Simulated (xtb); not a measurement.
Run report: C$_{9}$H$_{7}$N, geometry relaxation (part 1 of 2)

The run: geometry relaxation of C$_{9}$H$_{7}$N (isoquinoline), SMILES c1ccc2cnccc2c1. Method and program: GFN2-xTB (xtb 6.7.1 later snapshot).

The geometry comes from this level: GFN2-xTB.

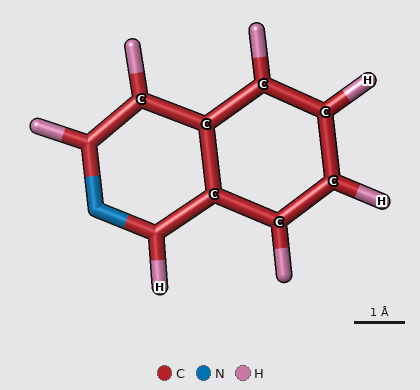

The structure as given in the input (stick view, seen on its broad side).

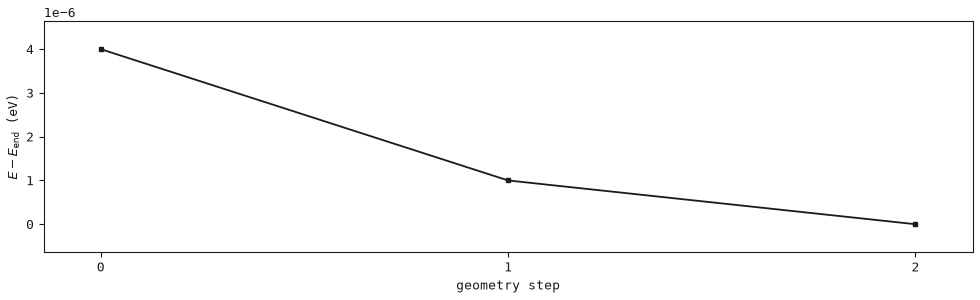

Progress of the relaxation, step by step (steps are counted from 0). After 2 geometry steps the energy has fallen by next to nothing (0.0 eV). No atom moves by more than 0.005 Å after the best rigid fit.

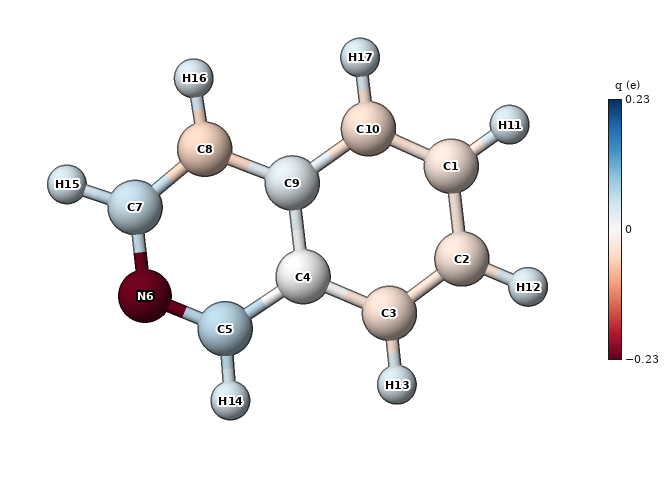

Mulliken charges, as the colour of each atom (ball-and-stick view, seen on its broad side; atoms are numbered from 1 in the order of the input). By element: C −0.05 to +0.06, N −0.22 and H +0.03 to +0.04 e.

The input that produced these results follows, with the program's output.

**Input (mol.xyz)**
```
17
C9H7N
C      1.18862    -1.71018     1.00688
C      1.92841    -1.33439    -0.12750
C      1.48285    -0.33378    -0.94457
C      0.27430     0.33149    -0.65565
C     -0.24719     1.37342    -1.45513
N     -1.36181     1.99918    -1.20356
C     -2.06541     1.63793    -0.11878
C     -1.67735     0.64635     0.74058
C     -0.47416    -0.04666     0.48995
C      0.01345    -1.08316     1.31261
H      1.56118    -2.50400     1.63787
H      2.85405    -1.84635    -0.34595
H      2.04414    -0.03745    -1.81905
H      0.29182     1.69367    -2.33907
H     -2.98011     2.19489     0.03500
H     -2.27511     0.38853     1.60224
H     -0.55767    -1.36948     2.18412
```

**File .CHRG**
```
0
```

**File .UHF**
```
0
```

Run as:
```bash
xtb mol.xyz --gfn2 -o vtight > xtb.out
```

**What the program printed**
```
* xtb version 6.7.1
   ID    Z sym.   atoms
    1    6 C      1-5, 7-10
    2    7 N      6
    3    1 H      11-17

           -------------------------------------------------
          |                Calculation Setup                |
           -------------------------------------------------

          program call               : xtb mol.xyz --gfn2 -o vtight
          coordinate file            : mol.xyz
          omp threads                :                     1

           -------------------------------------------------
          |                 G F N 2 - x T B                 |
           -------------------------------------------------

      * Hamiltonian:
        H0-scaling (s, p, d)           1.850000    2.230000    2.230000
        zeta-weighting                 0.500000
      * Dispersion:
        s8                             2.700000
        a1                             0.520000
        a2                             5.000000
        s9                             5.000000
      * Repulsion:
        kExp                           1.500000    1.000000
        rExp                           1.000000
      * Coulomb:
        alpha                          2.000000
        third order                    shell-resolved
        anisotropic                    true
        a3                             3.000000
        a5                             4.000000
        cn-shift                       1.200000
        cn-exp                         4.000000
        max-rad                        5.000000

          ...................................................
          :                      SETUP                      :
          :.................................................:
          :  # basis functions                  47          :
          :  # atomic orbitals                  47          :
          :  # shells                           27          :
          :  # electrons                        48          :
          :  max. iterations                   250          :
          :  Hamiltonian                  GFN2-xTB          :
          :  restarted?                      false          :
          :  GBSA solvation                  false          :
          :  PC potential                    false          :
          :  electronic temp.          300.0000000     K    :
          :  accuracy                    1.0000000          :
          :  -> integral cutoff          0.2500000E+02      :
          :  -> integral neglect         0.1000000E-07      :
          :  -> SCF convergence          0.1000000E-05 Eh   :
          :  -> wf. convergence          0.1000000E-03 e    :
          :  Broyden damping             0.4000000          :
          :  net charge                          0          :
          :  unpaired electrons                  0          :
          ...................................................

 iter      E             dE          RMSdq      gap      omega  full diag
   1    -26.2039747 -0.262040E+02  0.379E+00    2.66       0.0  T
   2    -26.2191893 -0.152146E-01  0.228E+00    2.72       1.0  T
   3    -26.2150432  0.414605E-02  0.775E-01    2.48       1.0  T
   4    -26.2204220 -0.537879E-02  0.294E-01    2.47       1.0  T
   5    -26.2215960 -0.117405E-02  0.942E-02    2.47       1.0  T
   6    -26.2217212 -0.125190E-03  0.331E-02    2.46       1.0  T
   7    -26.2217288 -0.752159E-05  0.180E-02    2.46       1.3  T
   8    -26.2217295 -0.720771E-06  0.359E-03    2.46       6.8  T
   9    -26.2217297 -0.198459E-06  0.119E-03    2.46      20.5  T
  10    -26.2217297 -0.332981E-08  0.604E-04    2.46      40.2  T
  11    -26.2217297 -0.280782E-08  0.160E-04    2.46     151.2  T

   *** convergence criteria satisfied after 11 iterations ***

         #    Occupation            Energy/Eh            Energy/eV
      -------------------------------------------------------------
         1        2.0000           -0.6637388             -18.0613
       ...           ...                  ...                  ...
        18        2.0000           -0.4601117             -12.5203
        19        2.0000           -0.4439043             -12.0792
        20        2.0000           -0.4394595             -11.9583
        21        2.0000           -0.4264536             -11.6044
        22        2.0000           -0.4193604             -11.4114
        23        2.0000           -0.3929139             -10.6917
        24        2.0000           -0.3655379              -9.9468 (HOMO)
        25                         -0.2750245              -7.4838 (LUMO)
        26                         -0.2445472              -6.6545
        27                         -0.2010709              -5.4714
        28                         -0.1603856              -4.3643
        29                         -0.0686218              -1.8673
       ...                                ...                  ...
        47                          0.6838697              18.6090
      -------------------------------------------------------------
                  HL-Gap            0.0905134 Eh            2.4630 eV
             Fermi-level           -0.3202812 Eh           -8.7153 eV

 SCC (total)                   0 d,  0 h,  0 min,  0.011 sec
 SCC setup                      ...        0 min,  0.000 sec (  0.799%)
 Dispersion                     ...        0 min,  0.000 sec (  1.134%)
 classical contributions        ...        0 min,  0.000 sec (  0.139%)
 integral evaluation            ...        0 min,  0.001 sec ( 12.874%)
 iterations                     ...        0 min,  0.006 sec ( 53.787%)
 molecular gradient             ...        0 min,  0.003 sec ( 29.965%)
 printout                       ...        0 min,  0.000 sec (  1.179%)

         :::::::::::::::::::::::::::::::::::::::::::::::::::::
         ::                     SUMMARY                     ::
         :::::::::::::::::::::::::::::::::::::::::::::::::::::
         :: total energy             -25.745157500528 Eh    ::
         :: gradient norm              0.000417865298 Eh/a0 ::
         :: HOMO-LUMO gap              2.462995248138 eV    ::
         ::.................................................::
         :: SCC energy               -26.221692766677 Eh    ::
         :: -> isotropic ES            0.007659213824 Eh    ::
         :: -> anisotropic ES          0.002818403237 Eh    ::
         :: -> anisotropic XC          0.021662918764 Eh    ::
         :: -> dispersion             -0.015774099078 Eh    ::
         :: repulsion energy           0.476535266149 Eh    ::
         :: add. restraining           0.000000000000 Eh    ::
         :: total charge               0.000000000000 e     ::
         :::::::::::::::::::::::::::::::::::::::::::::::::::::

      -----------------------------------------------------------
     |                   =====================                   |
     |                        A N C O P T                        |
     |                   =====================                   |
     |               Approximate Normal Coordinate               |
     |                Rational Function Optimizer                |
      -----------------------------------------------------------

          ...................................................
          :                      SETUP                      :
          :.................................................:
          :   optimization level         verytight          :
          :   max. optcycles                   340          :
          :   ANC micro-cycles                  20          :
          :   degrees of freedom                45          :
          :.................................................:
          :   RF solver                   davidson          :
          :   write xtbopt.log                true          :
          :   linear?                        false          :
          :   energy convergence         0.1000000E-06 Eh   :
          :   grad. convergence          0.2000000E-03 Eh/α :
          :   maximum RF displ.          1.0000000          :
          :   Hlow (freq-cutoff)         0.1000000E-01      :
          :   Hmax (freq-cutoff)         5.0000000          :
          :   S6 in model hess.         20.0000000          :
          ...................................................

generating ANC from exact Hessian ...
Using Lindh-Hessian (1995)
 Shifting diagonal of input Hessian by    4.0041766673935388E-003
 Lowest  eigenvalues of input Hessian
    0.000000    0.000000    0.000000    0.000000    0.000000    0.000000
    0.010000    0.011631    0.019317    0.023848    0.026120    0.034543
    0.037322    0.066083    0.067743    0.069081    0.079716    0.085116
 Highest eigenvalues
    1.788029    1.838002    1.907326    2.005941    2.108567    2.175823

........................................................................
.............................. CYCLE    1 ..............................
........................................................................

 iter      E             dE          RMSdq      gap      omega  full diag
   1    -26.2217297 -0.262217E+02  0.711E-05    2.46       0.0  T
   2    -26.2217297 -0.159197E-10  0.428E-05    2.46     566.9  T
   3    -26.2217297 -0.528289E-11  0.295E-05    2.46     821.1  T
     SCC iter.                  ...        0 min,  0.002 sec
     gradient                   ...        0 min,  0.003 sec
 * total energy  :   -25.7451575 Eh     change       -0.9170975E-10 Eh
   gradient norm :     0.0004182 Eh/α   predicted     0.0000000E+00 (-100.00%)
   displ. norm   :     0.0018108 α      lambda       -0.1660324E-06
   maximum displ.:     0.0008369 α      in ANC's #1, #10, #13, ...

........................................................................
.............................. CYCLE    2 ..............................
........................................................................

 iter      E             dE          RMSdq      gap      omega  full diag
   1    -26.2216300 -0.262216E+02  0.189E-03    2.46       0.0  T
   2    -26.2216300 -0.138868E-08  0.113E-03    2.46      21.5  T
   3    -26.2216300  0.221529E-08  0.419E-04    2.46      57.9  T
   4    -26.2216300 -0.276711E-08  0.613E-05    2.46     395.4  T
     SCC iter.                  ...        0 min,  0.002 sec
     gradient                   ...        0 min,  0.003 sec
 * total energy  :   -25.7451576 Eh     change       -0.1315530E-06 Eh
   gradient norm :     0.0000843 Eh/α   predicted    -0.8431196E-07 ( -35.91%)
   displ. norm   :     0.0010560 α      lambda       -0.2228252E-07
   maximum displ.:     0.0007394 α      in ANC's #2, #1, #9, ...

........................................................................
.............................. CYCLE    3 ..............................
........................................................................

 iter      E             dE          RMSdq      gap      omega  full diag
   1    -26.2216446 -0.262216E+02  0.125E-03    2.46       0.0  T
   2    -26.2216446 -0.143331E-09  0.735E-04    2.46      33.0  T
   3    -26.2216446  0.344890E-09  0.154E-04    2.46     157.7  T
     SCC iter.                  ...        0 min,  0.002 sec
     gradient                   ...        0 min,  0.003 sec
 * total energy  :   -25.7451576 Eh     change       -0.1131751E-07 Eh
   gradient norm :     0.0000380 Eh/α   predicted    -0.1125828E-07 (  -0.52%)
   displ. norm   :     0.0002927 α      lambda       -0.1392072E-08
   maximum displ.:     0.0001610 α      in ANC's #9, #1, #4, ...

   *** GEOMETRY OPTIMIZATION CONVERGED AFTER 3 ITERATIONS ***

------------------------------------------------------------------------
 total energy gain   :        -0.0000001 Eh       -0.0001 kcal/mol
 total RMSD          :         0.0005805 a0        0.0003 Å
 total power (kW/mol):        -0.0001251 (step)   -0.0167 (real)
------------------------------------------------------------------------

 ANCopt (total)                0 d,  0 h,  0 min,  0.023 sec
 optimizer setup                ...        0 min,  0.000 sec (  0.297%)
 model hessian                  ...        0 min,  0.001 sec (  5.147%)
 ANC generation                 ...        0 min,  0.000 sec (  1.469%)
 coordinate transformation      ...        0 min,  0.000 sec (  0.117%)
 single point calculation       ...        0 min,  0.020 sec ( 87.402%)
 optimization log               ...        0 min,  0.000 sec (  1.195%)
 hessian update                 ...        0 min,  0.000 sec (  0.092%)
 rational function              ...        0 min,  0.000 sec (  1.454%)

================
 final structure:
================
17
 xtb: 6.7.1
C            1.18878757728010       -1.71014966853805        1.00701690264882
C            1.92840282202159       -1.33447361718562       -0.12747591596380
C            1.48275616044232       -0.33397020675973       -0.94469621530620
C            0.27419544691083        0.33139155375129       -0.65568338192515
C           -0.24715801069449        1.37371463912546       -1.45514463686326
N           -1.36174864115307        1.99954345155055       -1.20342631844948
C           -2.06530868479134        1.63796559422821       -0.11883283257701
C           -1.67743761297061        0.64620996277293        0.74049811455719
C           -0.47410275092385       -0.04664979387865        0.48982534221746
C            0.01356995976487       -1.08316442770166        1.31268122456628
H            1.56113728718742       -2.50387703916615        1.63831290403109
H            2.85411786758602       -1.84630428707048       -0.34616165510466
H            2.04411944584944       -0.03799501586307       -1.81922479485792
H            0.29182471468434        1.69410065529904       -2.33901139026991
H           -2.98018994652456        2.19475139185932        0.03518064019288
H           -2.27542347303246        0.38830202771700        1.60190985848072
H           -0.55753216163655       -1.36938522014039        2.18422215462295

 Bond Distances (Angstroems)
```

The xtb run behind this (17 atoms in its input) took 0.06 s on one thread of Arm Neoverse V1. The host was shared with other jobs.
